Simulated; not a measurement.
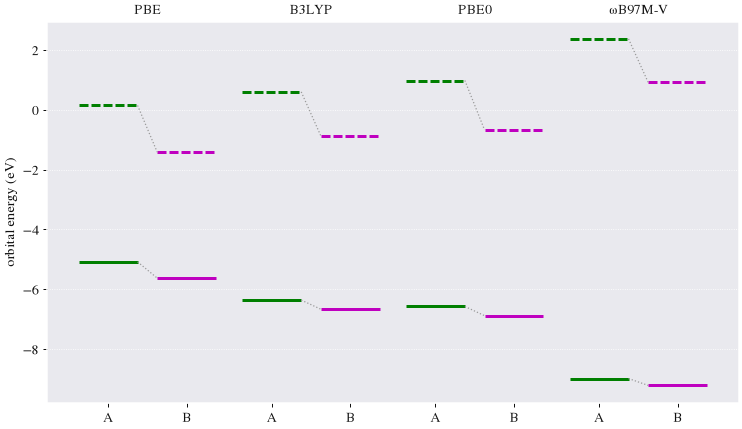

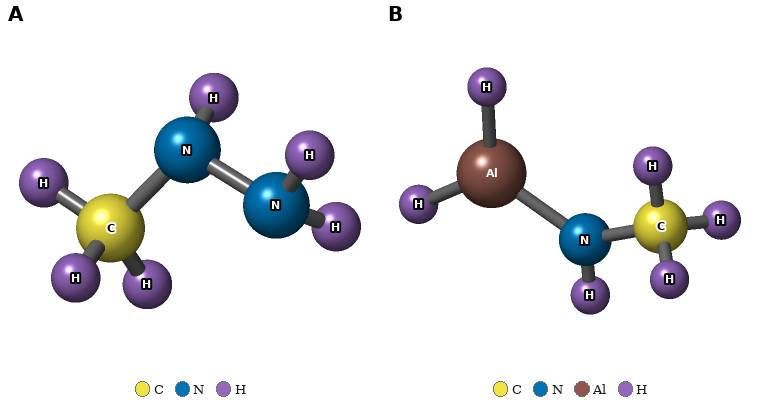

One change: A, CH₆N₂ (SMILES CNN), becomes B, CH₆AlN (SMILES C[NH][AlH2]). NH₂ on N is replaced by AlH₂. HOMO (solid) and LUMO (dashed) computed in def2-TZVPP at PBE0-D4/def2-TZVP geometries, both minima by their frequencies, gas phase. Empty levels above zero depend strongly on the basis.

Q: What does the change do to HOMO and LUMO?

A: PBE: the HOMO falls by 0.54 eV, the LUMO falls by 1.56 eV, and the separation goes from 5.23 to 4.21 eV. B3LYP: the HOMO falls by 0.31 eV, the LUMO falls by 1.47 eV, and the separation goes from 6.96 to 5.79 eV. PBE0: the HOMO falls by 0.31 eV, the LUMO falls by 1.65 eV, and the separation goes from 7.55 to 6.21 eV. ωB97M-V: the HOMO falls by 0.23 eV, the LUMO falls by 1.45 eV, and the separation goes from 11.35 to 10.13 eV.

Q: Do the functionals agree on the effect?

A: They agree on the direction for both levels; the HOMO shift lies between −0.54 and −0.23 eV and the LUMO shift between −1.65 and −1.45 eV, while the separations themselves differ by up to 6.1 eV between functionals.
